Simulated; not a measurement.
**Cl2H4MgO2: two geometries relaxed**

Aim: relax the geometries before and after the reaction (exchange6), and see whether they are two minima and how far apart in energy. Meant to form: Mg1–O5, H4–O7, H6–Cl2; to break: Mg1–Cl2, H4–O5, H6–O7. The start is a guess near the saddle point, from which both ends are pulled out.

All numbers below are computed with an electronic-structure code (RKS r2SCANh-D4/6-31G).

**1. The starting structure**

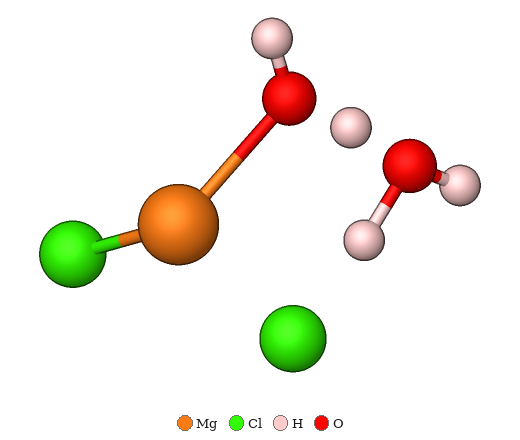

Start, viewed from a chosen angle; magnesium orange, chlorine green, hydrogen pink, oxygen red.

As a file:

```xyz
9

Mg   -1.1823   -1.3244   -0.7311
Cl    1.5242   -1.8825   -0.0834
Cl   -2.5437   -2.1555   -2.1458
H     0.1331    1.0146    0.4941
O    -1.0366    0.9759   -0.0063
H     1.5198   -0.2790    0.6221
O     1.3381    0.9432    0.9126
H    -1.6152    1.3002    0.6819
H     1.8625    1.4076    0.2558
```

**2. A restrained relaxation towards end A**

Springs on the bonds that form and break draw the guess towards this end; the thresholds are loose.

Input file input.yaml:

```yaml
crystal:
  periodic: [false, false, false]
  atoms:
    - { symbol: Mg, position_ang: [-1.1823, -1.3244, -0.7311] }
    - { symbol: Cl, position_ang: [1.5242, -1.8825, -0.0834] }
    - { symbol: Cl, position_ang: [-2.5437, -2.1555, -2.1458] }
    - { symbol: H, position_ang: [0.1331, 1.0146, 0.4941] }
    - { symbol: O, position_ang: [-1.0366, 0.9759, -0.0063] }
    - { symbol: H, position_ang: [1.5198, -0.279, 0.6221] }
    - { symbol: O, position_ang: [1.3381, 0.9432, 0.9126] }
    - { symbol: H, position_ang: [-1.6152, 1.3002, 0.6819] }
    - { symbol: H, position_ang: [1.8625, 1.4076, 0.2558] }
basis:
  gaussian: { orbitals: "6-31G" }
hamiltonian:
  xc: r2scanh
  dispersion: d4
relax:
  f_tol: 0.15
  max_steps: 25
  restrain:
    - { distance: [0, 4], at: 3.37, k: 30.0 }
    - { distance: [3, 6], at: 2.27, k: 30.0 }
    - { distance: [5, 1], at: 2.63, k: 30.0 }
    - { distance: [0, 1], at: 2.43, k: 30.0 }
    - { distance: [3, 4], at: 0.97, k: 30.0 }
    - { distance: [5, 6], at: 0.97, k: 30.0 }
```

Run with:

```
> dft run input.yaml --threads 2 --pin off --max-ram 3072MiB --backend cpu --events-out ev --progress --plain --runs-dir out
```

The program printed:

```text
Warning: RAYON_NUM_THREADS=2 ignored (pool sized by the plan → 2); use --threads N
The last accepted step is kept in <dir> (removed where the run ends without a failure and the disk answers)
Engine: dft, aarch64-unknown-linux-gnu
Functional definition: r2SCANh
  parameter a = 0.1
  parameter k0 = 0.174
  parameter k1 = 0.065
  parameter a1 = 4.9479
  exchange = (1 - a)*r2scan_x(k0 = k0, k1 = k1, a1 = a1) + a*exact_x
  correlation = r2scan_c
763 factors; integrals over basis functions are off by at most 1.3e-4 eV
mean field evaluation 1: about -34636.7317 eV, gradient 6.2e1 eV
mean field evaluation 2: about -34613.8961 eV, gradient 1.2e2 eV
mean field evaluation 4: about -34644.1954 eV, gradient 7.4e0 eV
mean field evaluation 8: about -34644.3145 eV, gradient 4.9e-1 eV
mean field evaluation 16: about -34644.3151 eV, gradient 4.0e-5 eV
mean field -34644.31506708 eV, -1273.1550959550 hartree, gradient 4.0e-5 eV, S^2 0.000000; 0 other end points of the search recorded, 0 dependent functions left out
the calculation of the forces begins
reference -34644.31508167 eV, -1273.1550964913 hartree; 33, 33 occupied and 32, 32 virtual orbitals, 763 factors
relax step   1: F+E_penalty+E_count = -34644.35911602 eV  Δ(F+E_penalty+E_count) = +0.000e0 eV  max|allowed force component| = 3.292e0 eV/Å  E_restraint = 45.20717347 eV  max|allowed force component, restraints' pulls added| = 3.724e1 eV/Å  Δτ_max = 0.0000 Å  (24 SCF iters, accepted)
  distance Mg 0 - O 4 = 2.4162 Å
  distance H 3 - O 6 = 1.2776 Å
  distance H 5 - Cl 1 = 1.7518 Å
  distance Mg 0 - Cl 1 = 2.8383 Å
  distance H 3 - O 4 = 1.2728 Å
  distance H 5 - O 6 = 1.2693 Å
these checks for a lower state are left out or cut short: starts, cluster_reference, orbital_swaps, neighbouring_geometries, increment
763 factors; integrals over basis functions are off by at most 1.6e-4 eV
mean field -34644.62123860 eV, -1273.1663475510 hartree, gradient 1.8e-5 eV, S^2 0.000000; 0 other end points of the search recorded, 0 dependent functions left out
the calculation of the forces begins
reference -34644.62125319 eV, -1273.1663480869 hartree; 33, 33 occupied and 32, 32 virtual orbitals, 763 factors
relax step   2: F+E_penalty+E_count = -34644.66506975 eV  Δ(F+E_penalty+E_count) = -3.060e-1 eV  max|allowed force component| = 2.941e0 eV/Å  E_restraint = 19.15651012 eV  max|allowed force component, restraints' pulls added| = 2.470e1 eV/Å  Δτ_max = 0.1962 Å  (32 SCF iters, accepted)
  distance Mg 0 - O 4 = 2.7420 Å
  distance H 3 - O 6 = 1.5634 Å
  distance H 5 - Cl 1 = 2.0749 Å
  distance Mg 0 - Cl 1 = 2.6539 Å
  distance H 3 - O 4 = 1.0863 Å
  distance H 5 - O 6 = 1.0782 Å
these checks for a lower state are left out or cut short: starts, cluster_reference, orbital_swaps, neighbouring_geometries, increment
763 factors; integrals over basis functions are off by at most 1.8e-4 eV
mean field evaluation 32: about -34644.3484 eV, gradient 2.2e-5 eV
mean field -34644.34840074 eV, -1273.1563209446 hartree, gradient 2.2e-5 eV, S^2 0.000000; 0 other end points of the search recorded, 0 dependent functions left out
the calculation of the forces begins
reference -34644.34841543 eV, -1273.1563214843 hartree; 33, 33 occupied and 32, 32 virtual orbitals, 763 factors
relax step   3: F+E_penalty+E_count = -34644.39151496 eV  Δ(F+E_penalty+E_count) = +2.736e-1 eV  max|allowed force component| = 3.988e0 eV/Å  E_restraint = 4.48862053 eV  max|allowed force component, restraints' pulls added| = 9.383e0 eV/Å  Δτ_max = 0.1918 Å  (31 SCF iters, accepted)
  distance Mg 0 - O 4 = 3.0417 Å
  distance H 3 - O 6 = 1.9220 Å
  distance H 5 - Cl 1 = 2.3807 Å
  distance Mg 0 - Cl 1 = 2.4783 Å
  distance H 3 - O 4 = 0.9129 Å
  distance H 5 - O 6 = 0.9195 Å
these checks for a lower state are left out or cut short: starts, cluster_reference, orbital_swaps, neighbouring_geometries, increment
763 factors; integrals over basis functions are off by at most 1.9e-4 eV
mean field -34644.32672693 eV, -1273.1555244467 hartree, gradient 1.9e-5 eV, S^2 0.000000; 0 other end points of the search recorded, 0 dependent functions left out
the calculation of the forces begins
reference -34644.32674166 eV, -1273.1555249878 hartree; 33, 33 occupied and 32, 32 virtual orbitals, 763 factors
relax step   4: F+E_penalty+E_count = -34644.36765823 eV  Δ(F+E_penalty+E_count) = +2.386e-2 eV  max|allowed force component| = 2.967e0 eV/Å  E_restraint = 0.21299691 eV  max|allowed force component, restraints' pulls added| = 3.783e0 eV/Å  Δτ_max = 0.1943 Å  (25 SCF iters, accepted)
  distance Mg 0 - O 4 = 3.3093 Å
  distance H 3 - O 6 = 2.2063 Å
  distance H 5 - Cl 1 = 2.5931 Å
  distance Mg 0 - Cl 1 = 2.3901 Å
  distance H 3 - O 4 = 0.9256 Å
  distance H 5 - O 6 = 0.9310 Å
these checks for a lower state are left out or cut short: starts, cluster_reference, orbital_swaps, neighbouring_geometries, increment
763 factors; integrals over basis functions are off by at most 1.8e-4 eV
mean field -34644.58592229 eV, -1273.1650497004 hartree, gradient 1.6e-5 eV, S^2 0.000000; 0 other end points of the search recorded, 0 dependent functions left out
the calculation of the forces begins
reference -34644.58593703 eV, -1273.1650502423 hartree; 33, 33 occupied and 32, 32 virtual orbitals, 763 factors
relax step   5: F+E_penalty+E_count = -34644.62573512 eV  Δ(F+E_penalty+E_count) = -2.581e-1 eV  max|allowed force component| = 1.517e0 eV/Å  E_restraint = 0.04867615 eV  max|allowed force component, restraints' pulls added| = 2.074e0 eV/Å  Δτ_max = 0.1950 Å  (32 SCF iters, accepted)
  distance Mg 0 - O 4 = 3.3586 Å
  distance H 3 - O 6 = 2.2469 Å
  distance H 5 - Cl 1 = 2.6369 Å
  distance Mg 0 - Cl 1 = 2.3952 Å
  distance H 3 - O 4 = 1.0049 Å
  distance H 5 - O 6 = 0.9804 Å
these checks for a lower state are left out or cut short: starts, cluster_reference, orbital_swaps, neighbouring_geometries, increment
763 factors; integrals over basis functions are off by at most 1.9e-4 eV
mean field -34644.74766903 eV, -1273.1709937834 hartree, gradient 7.2e-6 eV, S^2 0.000000; 0 other end points of the search recorded, 0 dependent functions left out
the calculation of the forces begins
reference -34644.74768386 eV, -1273.1709943283 hartree; 33, 33 occupied and 32, 32 virtual orbitals, 763 factors
relax step   6: F+E_penalty+E_count = -34644.78725921 eV  Δ(F+E_penalty+E_count) = -1.615e-1 eV  max|allowed force component| = 9.530e-1 eV/Å  E_restraint = 0.02670462 eV  max|allowed force component, restraints' pulls added| = 3.013e-1 eV/Å  Δτ_max = 0.1998 Å  (26 SCF iters, accepted)
  distance Mg 0 - O 4 = 3.3506 Å
  distance H 3 - O 6 = 2.2587 Å
  distance H 5 - Cl 1 = 2.6301 Å
  distance Mg 0 - Cl 1 = 2.3951 Å
  distance H 3 - O 4 = 0.9720 Å
  distance H 5 - O 6 = 0.9773 Å
these checks for a lower state are left out or cut short: starts, cluster_reference, orbital_swaps, neighbouring_geometries, increment
763 factors; integrals over basis functions are off by at most 1.9e-4 eV
mean field -34644.77133145 eV, -1273.1718633615 hartree, gradient 1.3e-5 eV, S^2 0.000000; 0 other end points of the search recorded, 0 dependent functions left out
the calculation of the forces begins
reference -34644.77134621 eV, -1273.1718639038 hartree; 33, 33 occupied and 32, 32 virtual orbitals, 763 factors
relax step   7: F+E_penalty+E_count = -34644.81121346 eV  Δ(F+E_penalty+E_count) = -2.395e-2 eV  max|allowed force component| = 9.630e-1 eV/Å  E_restraint = 0.02968551 eV  max|allowed force component, restraints' pulls added| = 1.310e-1 eV/Å  Δτ_max = 0.2000 Å  (27 SCF iters, accepted)
  distance Mg 0 - O 4 = 3.3481 Å
  distance H 3 - O 6 = 2.2551 Å
  distance H 5 - Cl 1 = 2.6293 Å
  distance Mg 0 - Cl 1 = 2.3944 Å
  distance H 3 - O 4 = 0.9724 Å
  distance H 5 - O 6 = 0.9728 Å
these checks for a lower state are left out or cut short: starts, cluster_reference, orbital_swaps, neighbouring_geometries, increment
763 factors; integrals over basis functions are off by at most 1.9e-4 eV
mean field evaluation 64: about -34644.7383 eV, gradient 5.9e-1 eV
mean field -34644.73949846 eV, -1273.1706935204 hartree, gradient 1.6e-5 eV, S^2 0.000000; 0 other end points of the search recorded, 0 dependent functions left out
the calculation of the forces begins
reference -34644.73951330 eV, -1273.1706940658 hartree; 33, 33 occupied and 32, 32 virtual orbitals, 763 factors
relax step   8: F+E_penalty+E_count = -34644.77921985 eV  Δ(F+E_penalty+E_count) = +3.199e-2 eV  max|allowed force component| = 9.800e-1 eV/Å  E_restraint = 0.03724916 eV  max|allowed force component, restraints' pulls added| = 1.278e0 eV/Å  Δτ_max = 0.1952 Å  (28 SCF iters, rejected (line search))
  distance Mg 0 - O 4 = 3.3433 Å
  distance H 3 - O 6 = 2.2494 Å
  distance H 5 - Cl 1 = 2.6166 Å
  distance Mg 0 - Cl 1 = 2.3975 Å
  distance H 3 - O 4 = 0.9803 Å
  distance H 5 - O 6 = 0.9712 Å
these checks for a lower state are left out or cut short: starts, cluster_reference, orbital_swaps, neighbouring_geometries, increment
763 factors; integrals over basis functions are off by at most 1.9e-4 eV
mean field -34644.77328167 eV, -1273.1719350308 hartree, gradient 1.3e-5 eV, S^2 0.000000; 0 other end points of the search recorded, 0 dependent functions left out
the calculation of the forces begins
reference -34644.77329646 eV, -1273.1719355743 hartree; 33, 33 occupied and 32, 32 virtual orbitals, 763 factors
relax step   9: F+E_penalty+E_count = -34644.81307233 eV  Δ(F+E_penalty+E_count) = -1.859e-3 eV  max|allowed force component| = 9.620e-1 eV/Å  E_restraint = 0.03018557 eV  max|allowed force component, restraints' pulls added| = 1.819e-1 eV/Å  Δτ_max = 0.0956 Å  (27 SCF iters, accepted)
  distance Mg 0 - O 4 = 3.3471 Å
  distance H 3 - O 6 = 2.2549 Å
  distance H 5 - Cl 1 = 2.6259 Å
  distance Mg 0 - Cl 1 = 2.3950 Å
  distance H 3 - O 4 = 0.9747 Å
  distance H 5 - O 6 = 0.9707 Å
these checks for a lower state are left out or cut short: starts, cluster_reference, orbital_swaps, neighbouring_geometries, increment
763 factors; integrals over basis functions are off by at most 1.9e-4 eV
mean field -34644.77275010 eV, -1273.1719154958 hartree, gradient 2.5e-5 eV, S^2 0.000000; 0 other end points of the search recorded, 0 dependent functions left out
the calculation of the forces begins
reference -34644.77276482 eV, -1273.1719160369 hartree; 33, 33 occupied and 32, 32 virtual orbitals, 763 factors
relax step  10: F+E_penalty+E_count = -34644.81262614 eV  Δ(F+E_penalty+E_count) = +4.462e-4 eV  max|allowed force component| = 9.861e-1 eV/Å  E_restraint = 0.02545384 eV  max|allowed force component, restraints' pulls added| = 7.623e-2 eV/Å  Δτ_max = 0.0998 Å  (26 SCF iters, accepted)
  distance Mg 0 - O 4 = 3.3500 Å
  distance H 3 - O 6 = 2.2568 Å
  distance H 5 - Cl 1 = 2.6297 Å
  distance Mg 0 - Cl 1 = 2.3968 Å
  distance H 3 - O 4 = 0.9729 Å
  distance H 5 - O 6 = 0.9731 Å
763 factors; integrals over basis functions are off by at most 1.9e-4 eV
mean field evaluation 96: about -34644.7728 eV, gradient 1.2e-3 eV
mean field -34644.77275010 eV, -1273.1719154958 hartree, gradient 2.5e-5 eV, S^2 0.000000; 1 other end points of the search recorded, 0 dependent functions left out
the calculation of the forces begins
reference -34644.77276482 eV, -1273.1719160369 hartree; 33, 33 occupied and 32, 32 virtual orbitals, 763 factors
Total energy: -34644.81264086 eV, -1273.1733814542 hartree
Atom 0 at    -0.925612    -1.913197    -1.188694 Å, force     0.911734     0.551007     0.633457 eV/Å
Atom 1 at     1.316751    -2.016496    -0.348714 Å, force    -0.986144     0.076255    -0.353756 eV/Å
Atom 2 at    -2.863742    -2.431985    -2.199448 Å, force     0.027231    -0.006793     0.013704 eV/Å
Atom 3 at    -0.362437     1.362764     0.577346 Å, force     0.416733    -0.033270     0.089810 eV/Å
Atom 4 at    -1.224888     1.122264     0.196602 Å, force    -0.013726    -0.570675    -0.246860 eV/Å
Atom 5 at     1.842541     0.066912     1.167363 Å, force    -0.025825    -0.091497     0.002795 eV/Å
Atom 6 at     1.829611     1.024380     0.994024 Å, force    -0.364310     0.075109    -0.138702 eV/Å
Atom 7 at    -1.941421     1.611196     0.627911 Å, force     0.042423    -0.029261    -0.033321 eV/Å
Atom 8 at     2.329098     1.174262     0.173512 Å, force    -0.008116     0.029125     0.032873 eV/Å
Dipole moment:     0.106013     0.429595     0.220670 e Å
```

Wall time 48 s (2 threads of Arm Neoverse V1, shared host); peak memory 0.18 GiB.

Relaxation path:

```
step  energy from step 1 (eV)  largest force component (eV/Å)
   1                   0.0000                          3.2921
   2                  -0.3060                          2.9406
   3                  -0.0324                          3.9877
   4                  -0.0085                          2.9669
   5                  -0.2666                          1.5172
   6                  -0.4281                          0.9530
   7                  -0.4521                          0.9630
  8x                  -0.4201                          0.9800
   9                  -0.4540                          0.9620
  10                  -0.4535                          0.9861
```

Step 1 is the start. 1 step was tried and not accepted (marked x). Energies and forces in the table leave out the springs, which the log lists apart; the run stops on the force with the springs' pull added.

After: Bond lengths: Mg1–Cl2 2.397 Å, Mg1–Cl3 2.247 Å, H4–O5 0.973 Å, H6–O7 0.973 Å, O5–H8 0.969 Å, O7–H9 0.972 Å. Angles: Cl2–Mg1–Cl3 162.7°, H4–O5–H8 110.9°, H6–O7–H9 107.2°.

Pairs that crossed the distance rule for bonds on the way: came closer H4–O5, H6–O7; moved apart Mg1–O5.

**3. End point A**

It starts where the restrained run ended.

Input file input.yaml:

```yaml
crystal:
  periodic: [false, false, false]
  atoms:
    - { symbol: Mg, position_ang: [-0.925612, -1.913197, -1.188694] }
    - { symbol: Cl, position_ang: [1.316751, -2.016496, -0.348714] }
    - { symbol: Cl, position_ang: [-2.863742, -2.431985, -2.199448] }
    - { symbol: H, position_ang: [-0.362437, 1.362764, 0.577346] }
    - { symbol: O, position_ang: [-1.224888, 1.122264, 0.196602] }
    - { symbol: H, position_ang: [1.842541, 0.066912, 1.167363] }
    - { symbol: O, position_ang: [1.829611, 1.02438, 0.994024] }
    - { symbol: H, position_ang: [-1.941421, 1.611196, 0.627911] }
    - { symbol: H, position_ang: [2.329098, 1.174262, 0.173512] }
basis:
  gaussian: { orbitals: "6-31G" }
hamiltonian:
  xc: r2scanh
  dispersion: d4
relax:
  f_tol: 0.03
  max_steps: 50
```

Run with:

```
> dft run input.yaml --threads 2 --pin off --max-ram 3072MiB --backend cpu --events-out ev --progress --plain --runs-dir out
```

The program printed, shortened:

```text
Warning: RAYON_NUM_THREADS=2 ignored (pool sized by the plan → 2); use --threads N
[...]
[... 1 set-up line as earlier in the session ...]
[...]
767 factors; integrals over basis functions are off by at most 1.4e-4 eV
[...]
mean field -34644.77265116 eV, -1273.1719118600 hartree, gradient 8.9e-6 eV, S^2 0.000000; 0 other end points of the search recorded, 0 dependent functions left out
[...]
reference -34644.77266587 eV, -1273.1719124003 hartree; 33, 33 occupied and 32, 32 virtual orbitals, 767 factors
relax step   1: F+E_penalty+E_count = -34644.81252720 eV  Δ(F+E_penalty+E_count) = +0.000e0 eV  max|allowed force component| = 9.863e-1 eV/Å  Δτ_max = 0.0000 Å  (24 SCF iters, accepted)
[...]
relax step   5: F+E_penalty+E_count = -34646.51393760 eV  Δ(F+E_penalty+E_count) = -4.946e-1 eV  max|allowed force component| = 7.476e-1 eV/Å  Δτ_max = 0.1949 Å  (27 SCF iters, accepted)
[...]
Total energy: -34646.84094263 eV, -1273.2479201696 hartree
Atom 0 at    -0.926512    -1.267524    -0.730941 Å, force    -0.009046     0.007935     0.001289 eV/Å
Atom 1 at     1.236636    -1.975202    -0.272005 Å, force     0.002705     0.004886     0.001818 eV/Å
Atom 2 at    -2.898666    -1.916697    -1.649292 Å, force    -0.000347    -0.003728     0.002823 eV/Å
Atom 3 at    -0.014114     0.887465     0.335487 Å, force    -0.019309     0.014995     0.025563 eV/Å
Atom 4 at    -0.911792     0.537691    -0.041809 Å, force     0.014148    -0.015812    -0.022688 eV/Å
Atom 5 at     1.760700     0.032089     0.645071 Å, force     0.013012     0.006447    -0.003788 eV/Å
Atom 6 at     1.374973     0.925122     0.783307 Å, force    -0.007069    -0.004379    -0.002001 eV/Å
Atom 7 at    -1.651381     1.155092     0.017336 Å, force     0.003855     0.002468    -0.001784 eV/Å
Atom 8 at     2.030057     1.622063     0.912748 Å, force     0.002052    -0.012814    -0.001231 eV/Å
Dipole moment:     0.609683     1.512901     0.640473 e Å
```

Run time: 81 s. Hardware: 2 threads of Arm Neoverse V1, shared host; peak memory 0.18 GiB.

Step by step:

```
step  energy from step 1 (eV)  largest force component (eV/Å)
   1                   0.0000                          0.9863
   2                  -0.4026                          0.8143
   3                  -0.7545                          1.0482
   4                  -1.2068                          1.1916
   5                  -1.7014                          0.7476
   6                  -1.7636                          2.4536
   7                  -1.9594                          0.6910
  8x                  -1.9464                          0.5653
   9                  -2.0011                          0.2082
  10                  -2.0136                          0.1237
  11                  -2.0234                          0.0653
  12                  -2.0242                          0.0884
  13                  -2.0247                          0.3273
 14x                  -2.0132                          0.2858
  15                  -2.0276                          0.0800
  16                  -2.0284                          0.0256
```

Step 1 is the start. 2 steps were tried and not accepted (marked x).

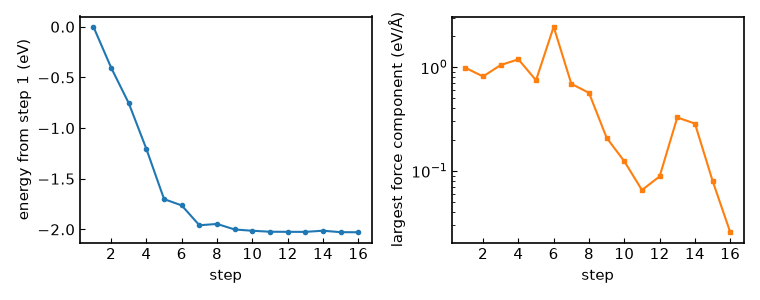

Energy and largest force along the relaxation.

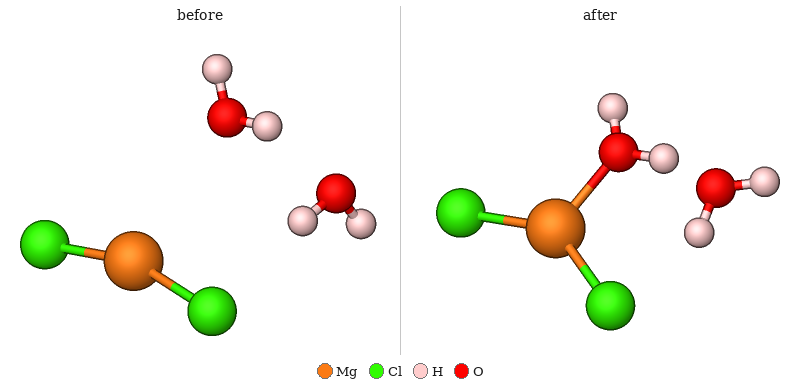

Before and after, at one scale.

After: Bond lengths: Mg1–Cl2 2.322 Å, Mg1–Cl3 2.270 Å, Mg1–O5 1.932 Å, H4–O5 1.035 Å, H6–O7 0.983 Å, O5–H8 0.965 Å, O7–H9 0.965 Å. Angles: Cl2–Mg1–Cl3 143.3°, Cl2–Mg1–O5 102.0°, Cl3–Mg1–O5 114.7°, Mg1–O5–H4 116.9°, Mg1–O5–H8 127.8°, H4–O5–H8 115.2°, H6–O7–H9 114.1°.

Pairs that crossed the distance rule for bonds on the way: came closer Mg1–O5.

(Part 1 of 2 ends here.)
